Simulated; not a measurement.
## Run report: PbI2, single-point calculation

PbI2 (3 atoms in the cell), computed with DFT, PBE, dispersion d3bj, plane waves, PAW, no spin polarisation.

The structure was built on a prototype by a generator; it need not be a known phase. Figures and captions count atoms from 1; the log counts them from 0 in places.

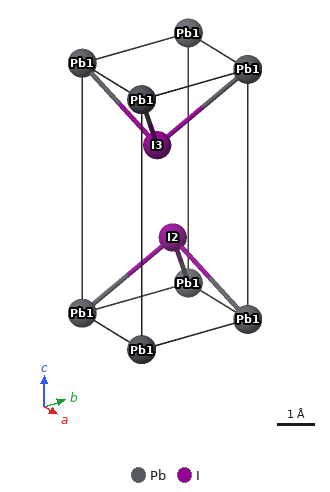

**Figure 1.** The structure (ball-and-stick view of the cell of the calculation, seen slightly off an axis; atoms are numbered from 1 in the order of the input).

### Input
```yaml
crystal:
  lattice:
    - [4.5526100424, 0.0, 0.0]
    - [-2.2763050212, 3.9426759502, 0.0]
    - [0.0, 0.0, 6.9794768498]
  atoms:
    - { symbol: Pb, position: [0.0, 0.0, 0.0] }
    - { symbol: I, position: [0.3333333333, 0.6666666667, 0.2710839243] }
    - { symbol: I, position: [0.6666666667, 0.3333333333, 0.7289160757] }
basis:
  ecutwfc: 420
kpoints:
  mp_grid: { grid: [9, 9, 4] }
hamiltonian:
  xc: pbe
  dispersion: d3bj
scf:
  occupations: { method: gaussian, width: 0.02 }
  convergence: { dr2_threshold: 1.0e-09 }
output:
  forces: true
  eigenvalues: true
  stress: true
```

Run as:
```bash
dft run input.yaml --threads 2 --pin off --max-ram 5632MiB --backend cpu --events-out ev --progress --plain --runs-dir out
```

### Log
```
Warning: output.stress: scf.convergence.dr2_threshold = 1e-9 eV is looser than the 3e-10 eV advised for a printed stress (1e-10 eV for each atom of the cell: 3). What an SCF threshold leaves in a stress goes as its square root, and in the free energy as the threshold itself, and one threshold admits the most on a small cell: of the crystals measured, under no hybrid functional and no lock of the moments, on runs that ended without the residual-converged pass, on stresses that held no estimate of that error, the worst erred by over 100 MPa in a component at 1e-7 eV an atom and by under 5 at 1e-10. Set scf.convergence.dr2_threshold to 3e-10 eV or tighter. The threshold is an SCF's pass mark: one that does not reach it within its budget of iterations ends unconverged, or closes short of it on a stop that the run arms, and scf.convergence.dr2_threshold's page says what that costs each kind of run
Engine: dft, aarch64-unknown-linux-gnu
Pseudopotentials: kind: paw
Pseudopotential: Pb, paw, valence charge 14, recommended cutoff 420 eV (normal), Pb.paw
Pseudopotential: I, paw, valence charge 17, recommended cutoff 420 eV (normal), I.paw
Functional definition: PBE
  parameter kappa = 0.804
  parameter beta = 0.06672455060314922
  exchange = pbe_x(kappa = kappa, mu = beta*pi^2/3)
  correlation = pbe_c(beta = beta)
Crystal: 3 atoms, lattice volume = 125.278 Å³
Basis set: ecut = 420 eV, 2453 PW (Γ), exchange–correlation on 64×64×96 points (8 copies of the dense FFT grid, shifted against one another)
Bands: 29, of which v1, the nominal top of the filled ones, is band 24 counted from 1 (23 counted from 0)
Symmetry: 12 space group operations
Space group: P-3m1 (ITA 164), of the structure as read, at distance tolerance 5.0e-5 Å
k-points: 43 of 324
Non-local potential: Pb, projectors of the file, l = 0: 2, l = 1: 2, l = 2: 2, l = 3: 2
Non-local potential: I, projectors of the file, l = 0: 2, l = 1: 2, l = 2: 2, l = 3: 2
PAW form: soft (Blöchl's): semilocal exchange-correlation on the pseudo side does not see the compensation charge
PAW one-centre angular grid: Pb, 590 points (default); XC on 64 Gauss nodes
PAW one-centre angular grid: I, 590 points (default); XC on 64 Gauss nodes
Initial density: superposition of atomic densities (neutral atoms: chi_scale 0, normalization atom), corrected by the library's trained network
Initial wavefunctions: pseudopotential atomic-orbital guess
Functional: x = pbe(κ = 0.804, μ = 0.2195149727645171), c = pbe(β = 0.06672455060314922)
SCF iter   1: F=—  HF=-26935.101888 eV  |F-HF|=—  |Δ(HF+E_count)|=         —  Δρ=6.26e-4  dr2=3.55e-4  ethr=1.77e-3  ⟨swp⟩=9.0  Hψ=6380  notcnv=0
preconditioner: auto → Resta (q_TF=auto, 2.325 Å⁻¹)  ε∞=2.7  [insulator: Δε(μ)=2.186 eV  Ē_g=13.403 eV  σ=0.020 eV  W_gap=1.00  n_scr=22 (ndim 8)  ℏωp=17.6 eV  f_vac=0.109  D(μ)=0.00/eV (n_scr^D=0)  ε∞_Penn≈2.7]
SCF iter   2: F=—  HF=-26935.100211 eV  |F-HF|=—  |Δ(HF+E_count)|=   1.68e-3  Δρ=4.31e-4  dr2=2.00e-4  ethr=7.39e-7  ⟨swp⟩=3.0  Hψ=3251  notcnv=0  defer=43
SCF iter   3: F=—  HF=-26935.100237 eV  |F-HF|=—  |Δ(HF+E_count)|=   2.66e-5  Δρ=2.70e-4  dr2=5.81e-5  ethr=4.16e-7  ⟨swp⟩=2.2  Hψ=2239  notcnv=0
automatic band count: iteration 3 solves 28 bands in place of 29: the levels show a gap, and the empty bands left out lie too high to hold charge; the band table lists the bands solved (type scf.n_extra_bands for more)
SCF iter   4: F=—  HF=-26935.100317 eV  |F-HF|=—  |Δ(HF+E_count)|=   7.98e-5  Δρ=4.98e-5  dr2=2.82e-6  ethr=1.21e-7  ⟨swp⟩=2.0  Hψ=2284  notcnv=0
SCF iter   5: F=—  HF=-26935.100322 eV  |F-HF|=—  |Δ(HF+E_count)|=   4.82e-6  Δρ=4.05e-5  dr2=1.81e-6  ethr=5.87e-9  ⟨swp⟩=2.0  Hψ=1591  notcnv=0
SCF iter   6: F=—  HF=-26935.100321 eV  |F-HF|=—  |Δ(HF+E_count)|=   6.48e-7  Δρ=3.71e-6  dr2=1.76e-8  ethr=3.78e-9  ⟨swp⟩=2.0  Hψ=2236  notcnv=0
SCF iter   7: F=—  HF=-26935.100321 eV  |F-HF|=—  |Δ(HF+E_count)|=   1.52e-8  Δρ=1.54e-6  dr2=3.36e-9  ethr=3.66e-11  ⟨swp⟩=2.0  Hψ=2236  notcnv=0
SCF iter   8: F=—  HF=-26935.100321 eV  |F-HF|=—  |Δ(HF+E_count)|=  9.57e-10  Δρ=1.07e-6  dr2=1.32e-9  ethr=2.08e-12  ⟨swp⟩=6.0  Hψ=4865  notcnv=0
SCF iter   9: F=-26935.100321 eV  HF=-26935.100321 eV  |F-HF|=2.26e-10  |Δ(HF+E_count)|=  2.84e-10  Δρ=4.30e-7  dr2=1.93e-10  ethr=2.08e-12  ⟨swp⟩=4.7  Hψ=4080  notcnv=0
SCF 1 converged in 9 iterations: F = -26935.100321 eV  dr2 = 1.93e-10
  greatest PAW one-centre occupation: 0.999 electrons in one spin orbital (limit 2), on the I atom at site 2 (counted from 0), in its partial waves of l = 2
SCF converged after 9 iterations
Free energy (F): -26935.100321 eV
Harris-Foulkes:  -26935.100321 eV  (|F-HF|=2.26e-10)
Internal energy: -26935.100321 eV  (E = F + TS)
E sigma→0 (E₀):  -26935.100321 eV
Fermi energy:    6.324289 eV
--- Per-component energies (eV) ---
  E_band       = -869.983605
  E_kinetic    = 663.792634
  E_local      = -5439.812629  (includes V_loc(G=0)·N_el)
  E_nonlocal   = 167.940955
  E_hartree    = 2644.831027
  E_xc         = -477.041907
  E_vxc        = -389.462414  (∫ρ·V_xc dr)
  E_paw        = -20034.753912  (= ΣΔE_a)
  E_vpaw       = -1162.105235  (= ΣTr[D̂ρ^β])
  E_aug_tail   = 0.000042  (compensation charges beyond the density's cutoff)
  E_ewald      = -4459.144211
  E_disp       = -0.912320  (pairwise vdW)
  E_smearing   = -0.000000  (= −TS)
  E_closure    = -0.000000  (closes the sum)
  Σ components = -26935.100321   (vs F -26935.100321, Δ=0.00e0)
--- Forces (eV/Å), atoms counted from 1 ---
  atom   1  Pb     0.00000000     0.00000000     0.00000000
  atom   2  I      0.00000000     0.00000000     0.00116022
  atom   3  I     -0.00000000    -0.00000000    -0.00116022
  max |Σ_I F_I| component: 1.16e-18 eV/Å
--- Stress (GPa, compression-positive) ---
        0.043075      -0.000000       0.000000
        0.000000       0.043075       0.000000
        0.000000       0.000000       0.012052
  P = ⅓ Tr σ = 0.0327 GPa (0.327 kbar)
--- Band table (eV; the first three rows and the last of 43) ---
  k-point 0: bands = ["-38.7260", "-38.7260", "-38.7254", "-38.7254", "-38.7249", "-38.7249", "-38.7190", "-38.7190", "-38.7190", "-38.7190", "-10.9852", "-10.9852", "-10.9703", "-10.9644", "-10.9644", "-7.0063", "-6.2708", "-1.7873", "3.9944", "4.2129", "4.2129", "4.2624", "4.2624", "4.4410", "7.7074", "8.5338", "8.5338", "11.6296"]
  k-point 1: bands = ["-38.7260", "-38.7260", "-38.7253", "-38.7253", "-38.7249", "-38.7249", "-38.7190", "-38.7190", "-38.7190", "-38.7190", "-10.9852", "-10.9852", "-10.9703", "-10.9644", "-10.9644", "-6.9311", "-6.3799", "-1.6847", "3.4908", "4.1017", "4.1017", "4.3969", "4.3969", "4.9350", "7.5654", "8.4324", "8.4324", "11.6537"]
  k-point 2: bands = ["-38.7260", "-38.7260", "-38.7253", "-38.7253", "-38.7250", "-38.7250", "-38.7190", "-38.7190", "-38.7190", "-38.7190", "-10.9852", "-10.9852", "-10.9702", "-10.9644", "-10.9644", "-6.8082", "-6.5358", "-1.5790", "3.1933", "4.0523", "4.0523", "4.4703", "4.4703", "5.2322", "7.4163", "8.3355", "8.3355", "11.4865"]
  k-point 42: bands = ["-38.7259", "-38.7259", "-38.7254", "-38.7251", "-38.7251", "-38.7250", "-38.7189", "-38.7189", "-38.7189", "-38.7189", "-11.0013", "-11.0013", "-10.9627", "-10.9627", "-10.9572", "-6.2005", "-6.2005", "-2.2686", "2.2077", "2.2077", "2.5065", "4.4261", "4.4261", "5.0599", "8.4025", "8.4025", "9.2330", "12.2648"]
```

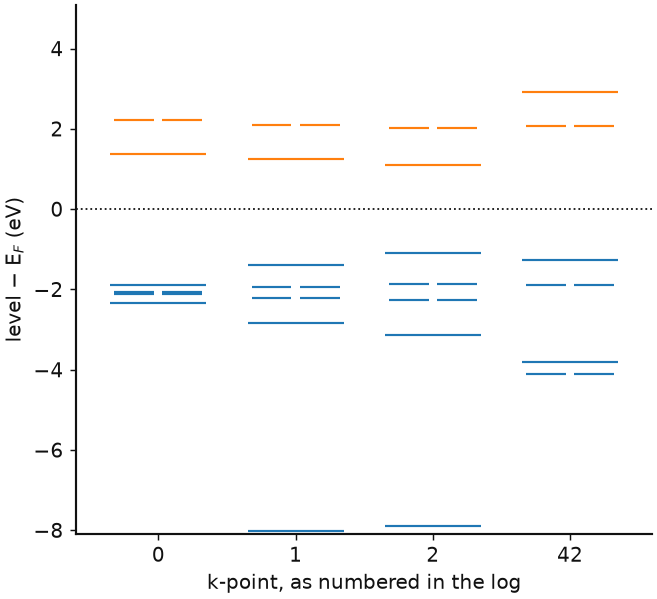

**Figure 2.** Kohn–Sham levels near the Fermi level (dotted) at the few k-points that the log prints; levels within 0.02 eV of each other stand side by side. Among these points the highest filled and lowest empty levels are 2.18 eV apart, which is the gap on the mesh.

### Summary

- outcome: converged
- space group (tolerance 0.01 Å): P-3m1 (164)
- electrons treated: 48
- free energy: −26935.1003 eV
- Fermi energy: 6.324 eV
- gap on the k-point mesh: 2.18 eV
- pressure: 0.03 GPa
- largest force (length of the vector): 0.001 eV/Å
- hardware: 2 threads of Arm Neoverse V2, 24 GiB of memory available, shared host
- wall time: 4.1 s (CPU time 8 s)
- peak memory: 0.45 GiB

### Remarks

Settings chosen away from the usual ones: scf.convergence.dr2_threshold set to 1e-09. The program warns: the SCF threshold is looser than advised for the printed stress. Spin–orbit coupling is left out, which matters for Pb.
